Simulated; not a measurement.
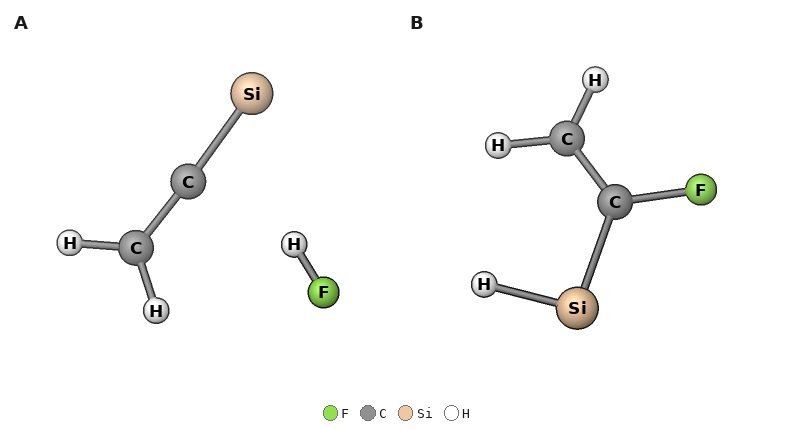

2 stationary structures of one formula. Geometries: PBE0-D4/def2-TZVP. Electronic energies: RHF-CCSD(T) (frozen core)/def2-TZVPP, without zero-point energy. No frequency run is at hand to confirm each as a minimum. Each is one conformer, not always the lowest.

Which is lowest in energy, and by how much?

B is lowest (Cs); A lies 0.309 eV above it (Cs).

Give E(B) − E(A) in eV at these levels too: B3LYP-D4/def2-TZVPP; ωB97M-V/def2-TZVPP; PBE0-D4/def2-TZVP; PBE-D4/def2-TZVPP; r2SCAN-D4/def2-TZVPP; RHF-CCSD(T) (frozen core)/def2-TZVPP; PBE0-D4/def2-TZVPP.

| level | E(B) − E(A) (eV) |
| --- | --- |
| B3LYP-D4/def2-TZVPP | −0.355 |
| ωB97M-V/def2-TZVPP | −0.439 |
| PBE0-D4/def2-TZVP | −0.496 |
| PBE-D4/def2-TZVPP | −0.342 |
| r2SCAN-D4/def2-TZVPP | −0.389 |
| RHF-CCSD(T) (frozen core)/def2-TZVPP | −0.309 |
| PBE0-D4/def2-TZVPP | −0.449 |

Timing: 14 timed runs behind this (inputs of 7 atoms) needed 1.6 to 39 s of wall time each (median 3.5 s), on 2 threads of Arm Neoverse V2. The hosts were shared, and the program was a development build.
